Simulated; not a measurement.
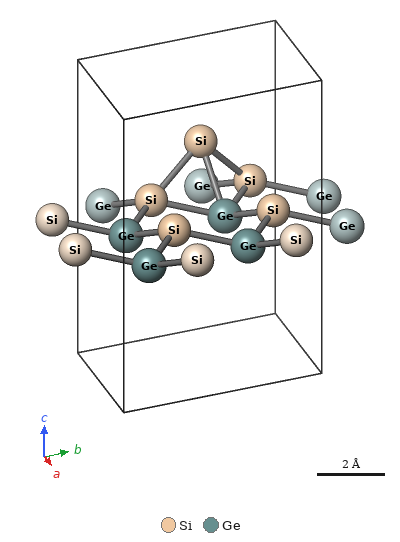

Figure 1. The structure as given in the input (ball-and-stick view of the cell of the calculation, with the vacuum cut short, seen slightly off an axis; neighbours outside the cell are drawn fainter). An atom can appear more than once, as a periodic image.

Geometry relaxation of Ge$_{4}$Si$_{5}$ (part 1 of 3)

The run: geometry relaxation of Ge$_{4}$Si$_{5}$ (slab, 9 atoms in the cell). Method and program: DFT PBE+D3(BJ), scalar-relativistic, plane waves, PAW, PAW set soft_1, spin-polarised.

The input holds or restrains some coordinates. Forces given for the steps count only the free coordinates.

The program's output
```
Engine: dft, x86_64-unknown-linux-gnu
Pseudopotentials: kind: paw
Pseudopotential: Si, paw, valence charge 4, recommended cutoff 420 eV (normal), [file]
Pseudopotential: Ge, paw, valence charge 14, recommended cutoff 420 eV (normal), [file]
Functional definition: PBE
  parameter kappa = 0.804
  parameter beta = 0.06672455060314922
  exchange = pbe_x(kappa = kappa, mu = beta*pi^2/3)
  correlation = pbe_c(beta = beta)
Crystal: 9 atoms, lattice volume = 856.662 Å³
Basis set: ecut = 420 eV, 16715 PW (Γ), exchange–correlation on 108×108×216 points (8 copies of the dense FFT grid, shifted against one another)
Bands: 48, of which v1, the nominal top of the filled ones, is band 38 counted from 1 (37 counted from 0)
Symmetry: 2 space group operations
k-points: 13 of 36 (time reversal used)
Non-local potential: Si, projectors of the file, l = 0: 2, l = 1: 2, l = 2: 1
Non-local potential: Ge, projectors of the file, l = 0: 2, l = 1: 2, l = 2: 3, l = 3: 1
PAW form: soft (Blöchl's): semilocal exchange-correlation on the pseudo side does not see the compensation charge
PAW one-centre angular grid: Si, 110 points (default); XC on 64 Gauss nodes
PAW one-centre angular grid: Ge, 590 points (default); XC on 64 Gauss nodes
Initial density: superposition of atomic densities (neutral atoms: chi_scale 0, normalization atom)
Starting moments: Σ|m| = 2 μB on 1 of 9 sites
Initial wavefunctions: pseudopotential atomic-orbital guess
Functional: x = pbe(κ = 0.804, μ = 0.2195149727645171), c = pbe(β = 0.06672455060314922)
SCF iter   1: F=—  HF=-20354.432013 eV  |F-HF|=—  |Δ(HF+E_count)|=         —  Δρ=1.03e-2 (↑9.48e-3 ↓1.03e-2)  dr2=3.39e0  dr2_m=1.78e-1  M=0.704 μB ∫|m|=0.859 μB  β_m=0.30  ethr=3.10e-3  p=0.000 e·Å  D=4.17e-7 V/Å  ΔV_dip=-0.00 eV  dr2_dipole=8.61e-4  V_vac-E_F(+/−)=5.75/5.75 eV  ⟨swp⟩=13.3  Hψ=6801  notcnv=0
efield: sawtooth ramp at fractional position 0.7944 (placed from the atoms, in the widest stretch of the axis that holds none; the zero of the levels goes with the place), width 0.0400; the density the first Hamiltonian is built on has a dipole p = 0.000 e·Å; the dipole correction subtracts the counter field D = 4.17e-7 V/Å, which shifts the + side's vacuum level by -0.00 eV against the − side's; the planar-averaged density in the ramp window peaks in size at 1.3e-6 e/Å³
preconditioner: auto → LDOS  [metal: Δε(μ)=0.005 eV  Ē_g=7.489 eV  σ=0.100 eV  W_gap=0.03  n_scr=92 (ndim 8)  ℏωp=7.6 eV  f_vac=0.651  D(μ)=5.48/eV (n_scr^D=22)]
spin=Collinear: LDOS preconditioning applied to the charge; magnetization (m = ρ↑ − ρ↓) channel mixes plain (no charge-response kernel on spin).
SCF iter   2: F=—  HF=-20354.122125 eV  |F-HF|=—  |Δ(HF+E_count)|=   3.10e-1  Δρ=7.50e-3 (↑6.70e-3 ↓7.50e-3)  dr2=1.69e0  dr2_m=1.14e-1  M=0.485 μB ∫|m|=0.707 μB  β_m=0.30  ethr=3.10e-3  p=-0.012 e·Å  D=-2.52e-3 V/Å  ΔV_dip=0.04 eV  dr2_dipole=7.94e-4  V_vac-E_F(+/−)=5.49/5.45 eV  ⟨swp⟩=2.0  Hψ=1563  notcnv=0  defer=58  κ⁻¹=1.0e0(r=1)
SCF iter   3: F=—  HF=-20353.834128 eV  |F-HF|=—  |Δ(HF+E_count)|=   2.88e-1  Δρ=3.58e-3 (↑3.13e-3 ↓3.58e-3)  dr2=1.48e-1  dr2_m=7.04e-2  M=0.340 μB ∫|m|=0.594 μB  β_m=0.30  ethr=2.22e-3  p=-0.040 e·Å  D=-8.43e-3 V/Å  ΔV_dip=0.14 eV  dr2_dipole=8.23e-4  V_vac-E_F(+/−)=4.92/4.78 eV  ⟨swp⟩=3.0  Hψ=1891  notcnv=0  defer=93  κ⁻¹=9.4e-3(r=2)
SCF iter   4: F=—  HF=-20353.907354 eV  |F-HF|=—  |Δ(HF+E_count)|=   7.32e-2  Δρ=2.65e-3 (↑2.25e-3 ↓2.65e-3)  dr2=4.04e-2  dr2_m=4.34e-2  M=0.264 μB ∫|m|=0.511 μB  β_m=0.30  ethr=1.95e-4  p=-0.050 e·Å  D=-1.06e-2 V/Å  ΔV_dip=0.17 eV  dr2_dipole=3.21e-4  V_vac-E_F(+/−)=4.86/4.69 eV  ⟨swp⟩=2.4  Hψ=1935  notcnv=0  defer=97  κ⁻¹=5.2e-3(r=3)
SCF iter   5: F=—  HF=-20353.953782 eV  |F-HF|=—  |Δ(HF+E_count)|=   4.64e-2  Δρ=2.02e-3 (↑1.79e-3 ↓2.02e-3)  dr2=1.04e-2  dr2_m=2.72e-2  M=0.202 μB ∫|m|=0.439 μB  β_m=0.30  ethr=5.31e-5  p=-0.057 e·Å  D=-1.21e-2 V/Å  ΔV_dip=0.20 eV  dr2_dipole=7.38e-5  V_vac-E_F(+/−)=4.79/4.59 eV  ⟨swp⟩=2.0  Hψ=1478  notcnv=0  defer=97  κ⁻¹=8.1e-4(r=4)
SCF iter   6: F=—  HF=-20353.983550 eV  |F-HF|=—  |Δ(HF+E_count)|=   2.98e-2  Δρ=1.52e-3 (↑1.47e-3 ↓1.52e-3)  dr2=6.58e-4  dr2_m=1.73e-2  M=0.154 μB ∫|m|=0.376 μB  β_m=0.30  ethr=1.37e-5  p=-0.060 e·Å  D=-1.26e-2 V/Å  ΔV_dip=0.20 eV  dr2_dipole=1.03e-5  V_vac-E_F(+/−)=4.75/4.55 eV  ⟨swp⟩=2.0  Hψ=1639  notcnv=0  defer=99  κ⁻¹=3.7e-5(r=5)
SCF iter   7: F=—  HF=-20354.001932 eV  |F-HF|=—  |Δ(HF+E_count)|=   1.84e-2  Δρ=1.21e-3 (↑1.17e-3 ↓1.21e-3)  dr2=2.29e-4  dr2_m=1.11e-2  M=0.118 μB ∫|m|=0.324 μB  β_m=0.40  ethr=8.66e-7  p=-0.061 e·Å  D=-1.29e-2 V/Å  ΔV_dip=0.21 eV  dr2_dipole=8.92e-6  V_vac-E_F(+/−)=4.75/4.54 eV  ⟨swp⟩=3.2  Hψ=1870  notcnv=0  defer=99
Mixer restart at iter 7: flushing history
spin-set hold released at iteration 7 (site moments contracting): the magnetisation degrees of freedom join the quasi-Newton model from the next iteration; the mixer history was flushed
SCF iter   8: F=—  HF=-20354.017604 eV  |F-HF|=—  |Δ(HF+E_count)|=   1.57e-2  Δρ=9.00e-4 (↑8.51e-4 ↓9.00e-4)  dr2=2.73e-4  dr2_m=6.00e-3  M=0.082 μB ∫|m|=0.264 μB  β_m=0.65  ethr=3.02e-7  p=-0.061 e·Å  D=-1.30e-2 V/Å  ΔV_dip=0.21 eV  dr2_dipole=2.17e-5  V_vac-E_F(+/−)=4.76/4.55 eV  ⟨swp⟩=3.0  Hψ=2099  notcnv=0  defer=99
density mixer auto → msr1: a metal under ldos (density of states about μ 0.60 of a free-electron gas's, 92 screened modes)
SCF iter   9: F=—  HF=-20354.037339 eV  |F-HF|=—  |Δ(HF+E_count)|=   1.97e-2  Δρ=1.51e-4 (↑1.38e-4 ↓1.51e-4)  dr2=3.43e-5  dr2_m=1.59e-4  M=-0.001 μB ∫|m|=0.097 μB  β_m=0.82  ethr=3.02e-7  p=-0.066 e·Å  D=-1.40e-2 V/Å  ΔV_dip=0.23 eV  dr2_dipole=3.21e-7  V_vac-E_F(+/−)=4.78/4.56 eV  ⟨swp⟩=4.3  Hψ=2537  notcnv=0  defer=99
SCF iter  10: F=—  HF=-20354.038072 eV  |F-HF|=—  |Δ(HF+E_count)|=   7.33e-4  Δρ=8.77e-5 (↑7.17e-5 ↓8.77e-5)  dr2=4.47e-5  dr2_m=4.72e-5  M=0.001 μB ∫|m|=0.063 μB  β_m=0.90  ethr=2.06e-8  p=-0.066 e·Å  D=-1.39e-2 V/Å  ΔV_dip=0.22 eV  dr2_dipole=3.30e-6  V_vac-E_F(+/−)=4.78/4.56 eV  ⟨swp⟩=26.5  Hψ=15074  notcnv=0
SCF iter  11: F=—  HF=-20354.038349 eV  |F-HF|=—  |Δ(HF+E_count)|=   2.77e-4  Δρ=4.31e-5 (↑4.31e-5 ↓3.98e-5)  dr2=5.47e-6  dr2_m=1.31e-5  M=0.001 μB ∫|m|=0.036 μB  β_m=0.95  ethr=2.06e-8  p=-0.067 e·Å  D=-1.41e-2 V/Å  ΔV_dip=0.23 eV  dr2_dipole=3.23e-8  V_vac-E_F(+/−)=4.78/4.56 eV  ⟨swp⟩=15.1  Hψ=11998  notcnv=0
SCF iter  12: F=—  HF=-20354.038446 eV  |F-HF|=—  |Δ(HF+E_count)|=   9.71e-5  Δρ=1.80e-5 (↑1.77e-5 ↓1.80e-5)  dr2=1.19e-5  dr2_m=1.77e-6  M=-0.000 μB ∫|m|=0.013 μB  β_m=0.84  ethr=7.20e-9  p=-0.067 e·Å  D=-1.42e-2 V/Å  ΔV_dip=0.23 eV  dr2_dipole=1.23e-7  V_vac-E_F(+/−)=4.78/4.56 eV  ⟨swp⟩=17.4  Hψ=12870  notcnv=0
SCF iter  13: F=—  HF=-20354.038455 eV  |F-HF|=—  |Δ(HF+E_count)|=   8.18e-6  Δρ=8.98e-6 (↑8.38e-6 ↓8.98e-6)  dr2=1.66e-6  dr2_m=5.15e-7  M=-0.000 μB ∫|m|=0.005 μB  β_m=0.86  ethr=7.20e-9  p=-0.067 e·Å  D=-1.41e-2 V/Å  ΔV_dip=0.23 eV  dr2_dipole=7.85e-8  V_vac-E_F(+/−)=4.78/4.56 eV  ⟨swp⟩=15.6  Hψ=12732  notcnv=0
SCF iter  14: F=—  HF=-20354.038457 eV  |F-HF|=—  |Δ(HF+E_count)|=   2.29e-6  Δρ=4.49e-6 (↑4.49e-6 ↓4.23e-6)  dr2=3.79e-7  dr2_m=1.27e-7  M=-0.000 μB ∫|m|=0.003 μB  β_m=0.84  ethr=2.18e-9  p=-0.067 e·Å  D=-1.41e-2 V/Å  ΔV_dip=0.23 eV  dr2_dipole=2.04e-8  V_vac-E_F(+/−)=4.78/4.56 eV  ⟨swp⟩=13.2  Hψ=10420  notcnv=0
SCF iter  15: F=—  HF=-20354.038457 eV  |F-HF|=—  |Δ(HF+E_count)|=   6.06e-7  Δρ=2.18e-6 (↑2.18e-6 ↓1.89e-6)  dr2=3.21e-8  dr2_m=3.05e-8  M=-0.000 μB ∫|m|=0.001 μB  β_m=0.91  ethr=4.99e-10  p=-0.067 e·Å  D=-1.41e-2 V/Å  ΔV_dip=0.23 eV  dr2_dipole=7.39e-10  V_vac-E_F(+/−)=4.78/4.56 eV  ⟨swp⟩=12.6  Hψ=9434  notcnv=0
SCF iter  16: F=-20354.038458 eV  HF=-20354.038458 eV  |F-HF|=1.19e-8  |Δ(HF+E_count)|=   1.51e-7  Δρ=1.04e-6 (↑8.81e-7 ↓1.04e-6)  dr2=1.08e-8  dr2_m=6.52e-9  M=-0.000 μB ∫|m|=0.001 μB  ethr=4.22e-11  p=-0.067 e·Å  D=-1.41e-2 V/Å  ΔV_dip=0.23 eV  dr2_dipole=2.22e-10  V_vac-E_F(+/−)=4.78/4.56 eV  ⟨swp⟩=11.4  Hψ=8677  notcnv=0
WARN: the starting moments were not kept: the SCF closed with an absolute magnetisation of 5.1e-4 μB, where they sum to 2 μB in size (1 site). That is at most 0.1 of that sum. Measured as dr2_m measures the in/out step, that magnetisation stands 8.2e-9 eV from none, at or under the dr2_threshold of 1.6e-5 eV: it is no larger than a step whose dr2_m would equal this threshold. The system may hold no moment; this SCF shows only that its start led to no more than that. To try another start: raise the starting moments (crystal.atoms[].spin, magnetization.per_species, magnetization.initial_magnetization, or on a non-collinear deck that types none of these the spinor_matrix: blocks that start its atoms; where the total moment is fixed, keep their sum and leave initial_magnetization as it is; typed ones take the place of any that the run laid by itself, positive ones on a crystal's lanthanoids without a Hubbard term where scf.initial_density.shell_occupations: [] is typed) or, if the notice of its spin-set hold's release reads "site moments contracting" or "site moments show no strong build", lengthen the hold (scf.mixing.spin_hold: { on: { confirm: 4 } }). Each may lead to a state that holds a moment. A second SCF, from the converged charge density, with the starting moments and any scf.initial_density.shell_occupations laid on it anew, would have followed, and was not run: the deck does not ask for one (magnetization.retry_lost_moments is false, the default). To let it run, set magnetization.retry_lost_moments: true and run the deck again, where that key's refused combinations let it; where memory then withholds it, that run's warning says so.
SCF 1 converged in 16 iterations: F = -20354.038458 eV  dr2 = 1.08e-8
  greatest PAW one-centre occupation: 0.998 electrons in one spin orbital (limit 2), on the Ge atom at site 5 (counted from 0), in its partial waves of l = 2
relax step   1: F+E_penalty+E_count = -20354.03845757 eV  Δ(F+E_penalty+E_count) = +0.000e0 eV  max|allowed force component| = 1.642e0 eV/Å  Δτ_max = 0.0000 Å  (16 SCF iters, dr2 threshold 1.56e-5 eV, accepted)
Initial density: handed on by an earlier stage of this run
Starting moments: Σ|m| = 2 μB on 1 of 9 sites; this step starts from the density that it was given
Initial wavefunctions: those handed on with the density
iter 1 solved again at ethr=8.77e-5 eV; its pass at ethr=3.10e-3 eV (dr2=6.67e-2 eV) is discarded
```

A run of the PBE+D3(BJ) relaxation behind this (9 atoms in its input) took 5.6 min of wall time on 2 threads of Intel Xeon Platinum 8259CL (Skylake/Cascade Lake), with a peak memory of 1.5 GiB. Command: `dft run input.yaml --threads 2 --pin off --max-ram 6144MiB --backend cpu --events-out ev --progress --plain --runs-dir out`. The host was shared, so the time is rough. The program was a development build.
